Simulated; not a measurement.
## Electronic structure of CH6ClGaSi (SMILES [CH3][Ga]([SiH3])[Cl]) in real space

Input

```
crystal:
  periodic: [false, false, false]
  atoms:
    - {symbol: C, position_ang: [2.071767, 0.985094, -2.030189]}
    - {symbol: Cl, position_ang: [-0.732676, 2.730994, -3.196837]}
    - {symbol: Ga, position_ang: [0.099598, 0.897066, -2.281292]}
    - {symbol: Si, position_ang: [-1.609703, -0.767736, -1.807113]}
    - {symbol: H, position_ang: [2.308544, 1.833013, -1.355824]}
    - {symbol: H, position_ang: [2.551388, 1.186055, -3.009310]}
    - {symbol: H, position_ang: [2.481575, 0.050200, -1.602570]}
    - {symbol: H, position_ang: [-1.030197, -2.010113, -1.191031]}
    - {symbol: H, position_ang: [-2.623570, -0.192225, -0.859466]}
    - {symbol: H, position_ang: [-2.311195, -1.147588, -3.080203]}
basis:
  gaussian: {orbitals: def2-TZVPD}
magnetization: {spin_polarized: false}
hamiltonian: {xc: pbe0}
output: {forces: true, orbitals: {seedname: orbitals}}
```

Run with:

```sh
dft run input.yaml --threads 2 --pin off --max-ram 4350MiB --events-out events.jsonl --progress --plain --runs-dir runs
```

Geometry: BLYP-D3(BJ)/def2-SVP.

Method: isolated molecule in a Gaussian basis; Kohn-Sham density functional theory, functional PBE0.

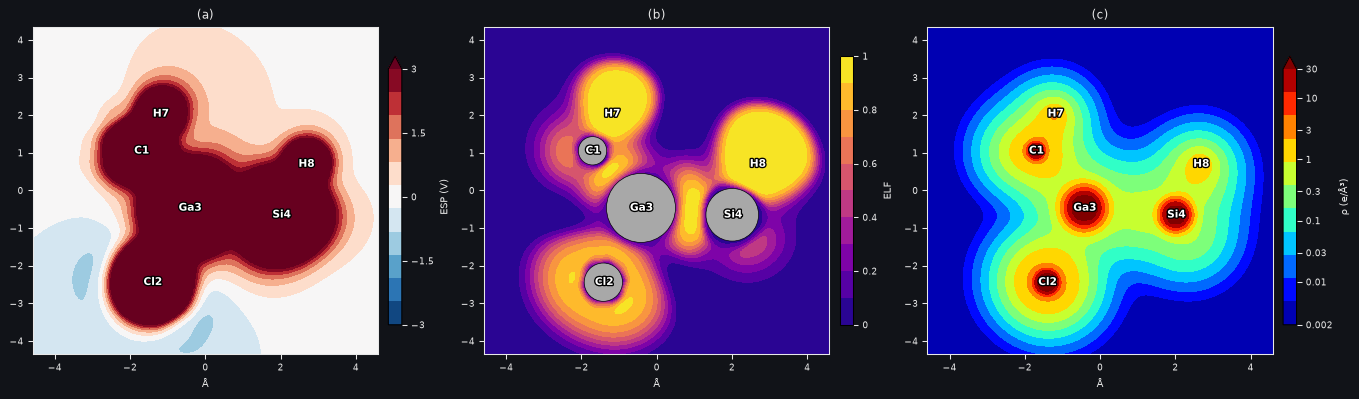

Figure 1. (a) electrostatic potential; (b) ELF; (c) electron density on the plane of atoms C1, Ga3 and Cl2. Grey discs cover the atomic cores in the ELF map.

**Describe what can be read from this map.**

- The plane passes through C, Cl, Ga, Si and H nuclei.
- C–Ga (1.99 Å): the density is about 0.76 e/Å³ at the midpoint; the ELF peaks at about 0.90 in the valence shell of C, 0.6 Å from its nucleus, and is about 0.55 at the midpoint.
- Ga–Cl (2.21 Å): ρ at the midpoint is about 0.64 e/Å³; the ELF peaks at about 0.85 in the valence shell of Cl, 0.8 Å from its nucleus, and is about 0.60 at the midpoint.
- Ga–Si (2.43 Å): the density is about 0.53 e/Å³ at the midpoint; the ELF peaks at about 0.95 between the atoms; a covalent bond.
- C–H (1.11 Å): the density is about 1.9 e/Å³ at the midpoint; the ELF climbs to about 1 towards the hydrogen, as it does in any bond to H (a covalent bond by its length).
- Si–H (1.50 Å): the density is about 0.78 e/Å³ at the midpoint; the ELF climbs to about 1 towards the hydrogen.
- The ELF also peaks beside Cl2, away from the bonds: lone-pair regions.
- In this plane, outside the dense part of the molecule, the potential is most negative (−0.9 V) near Cl2.

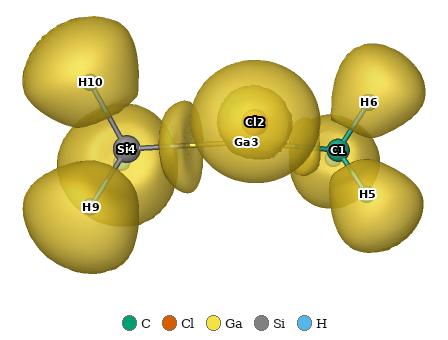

Figure 2. Isosurface of the ELF at 0.8 (yellow), seen from one side. Core shells and regions of very low density are left out.

**Describe the localisation domains.**

The ELF exceeds this value in one region between bonded Ga–Si atoms (shared pairs), six regions around hydrogen nuclei, one lobe of the valence shell of C pointing towards Ga (polar bonds) and one region wrapped around Cl (its valence shell).

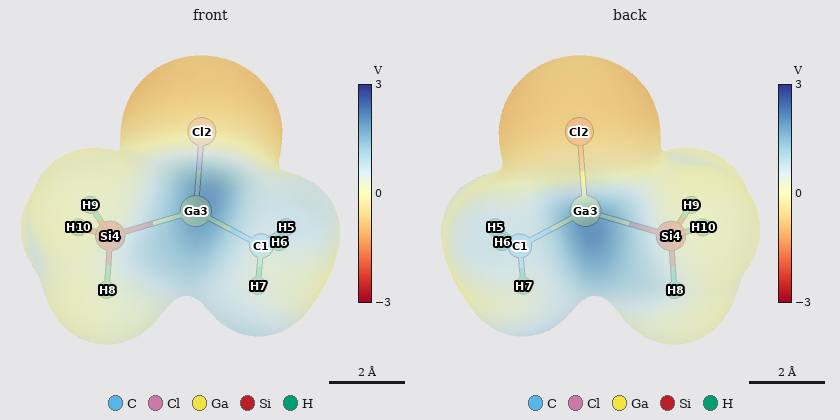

Figure 3. The electrostatic potential painted on the density surface at 0.001 e/bohr³, seen from the front and from behind; the colour scale runs from red (negative) to blue (positive).

**Which sites attract a positive test charge, and which a negative one?**

A positive charge is drawn to the negative regions and a negative charge to the positive ones. The most negative region (about −0.8 V, or −18 kcal/mol for a unit charge) lies over Cl2, the most positive (about +2.1 V, or +48 kcal/mol for a unit charge) over Ga3.

**What dipole moment does the calculation give?**

Its dipole moment is 2.73 D.

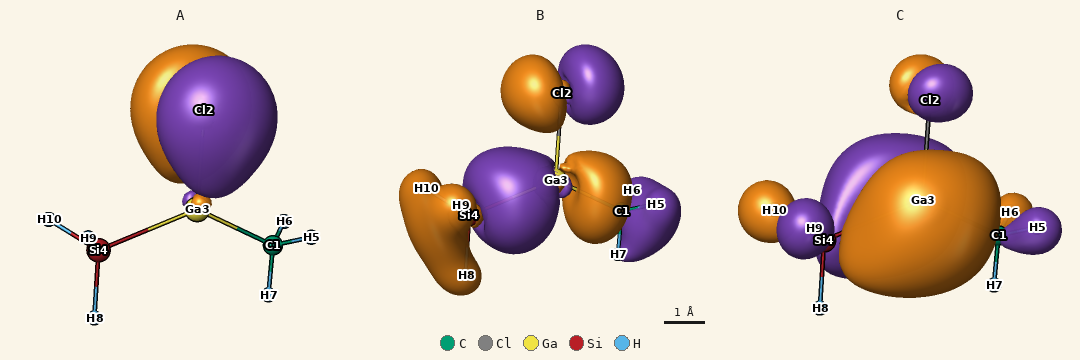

Figure 4. Three frontier orbitals at ±0.08 Å⁻³ᐟ² (orange and purple are the two phases), in no order.

**Which picture is the HOMO−1, the HOMO and the LUMO?**

A is the HOMO−1 (−8.81 eV). By Hirshfeld shares it lies mainly on Cl2 (about 90 %) and Ga3 (about 10 %); largely a lone pair of Cl2. B is the HOMO (−7.61 eV). Its weight (Hirshfeld) is mainly on Si4 (about 25 %), Cl2 (about 25 %), Ga3 (about 20 %) and C1 (about 15 %). C is the LUMO (−1.86 eV). Its weight (Hirshfeld) is mainly on Ga3 (about 60 %), Si4 (about 20 %) and Cl2 (about 5 %).

**What is the HOMO–LUMO gap?**

5.75 eV between the orbital energies.

Run time: the run behind this (10 atoms in its input) took 11 s of wall time on 2 threads of Intel Xeon Platinum 8259CL (Skylake/Cascade Lake). The host was shared, and the program was a development build.
